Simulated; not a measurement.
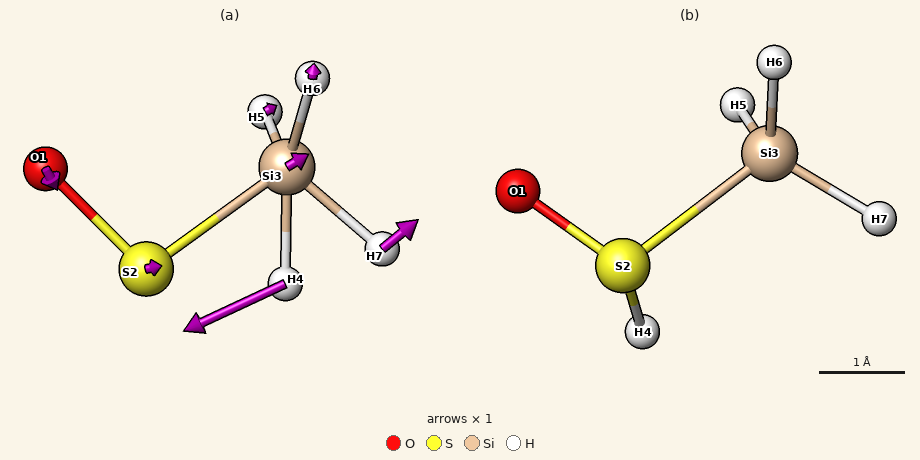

The structure of SiH4SO before (left) and after (right) a relaxation, at one scale. The purple arrows give the displacements, at their true length.

Style: ball-and-stick. Shown at a tilt.

Method: RKS PBE-D4/def2-SVP.

Input file:
```yaml
crystal:
  periodic: [false, false, false]
  atoms:
    - {symbol: O, position_ang: [-1.545868, -1.201132, -0.331913]}
    - {symbol: S, position_ang: [-0.041551, -1.372456, 0.388274]}
    - {symbol: Si, position_ang: [0.779770, 0.555991, -0.045068]}
    - {symbol: H, position_ang: [1.661358, -0.546485, 0.109037]}
    - {symbol: H, position_ang: [0.852030, 0.797843, -1.507195]}
    - {symbol: H, position_ang: [-0.029485, 1.630048, 0.588119]}
    - {symbol: H, position_ang: [2.140639, 0.508174, 0.549495]}
basis:
  gaussian: {orbitals: def2-SVP}
hamiltonian: {xc: pbe, dispersion: d4}
relax: {f_tol: 0.03, max_steps: 250}
```

Launched with:
```bash
dft run in.yaml --threads 2 --pin off --events-out ev --progress --plain --max-ram 4352MiB
```

Question: What changed between the two?

Answer: The atom that moves furthest after the best rigid fit is H4 (1.35 Å). By element the largest moves are H 1.35 Å, O 0.34 Å, Si 0.32 Å, S 0.21 Å. Among the contacts that change: Si3–H4 1.420 → 2.635 Å, S2–H4 1.913 → 1.431 Å, O1–S2 1.677 → 1.526 Å, S2–Si3 2.140 → 2.277 Å. New bonds form, among them: S2–H4 (1.91 → 1.43 Å). Bonds break, among them: Si3–H4 (1.42 → 2.64 Å). Bond angles that change, for instance: S2–Si3–H7 104.0° → 111.6°, S2–Si3–H6 110.8° → 104.0°, O1–S2–Si3 99.5° → 104.5°. Over 10 geometry steps the energy falls by 3.019 eV. Largest force component: 3.5 eV/Å at the start, 0.0089 eV/Å at the end. The run took 19 s on 2 threads of Arm Neoverse N1, on a shared host.
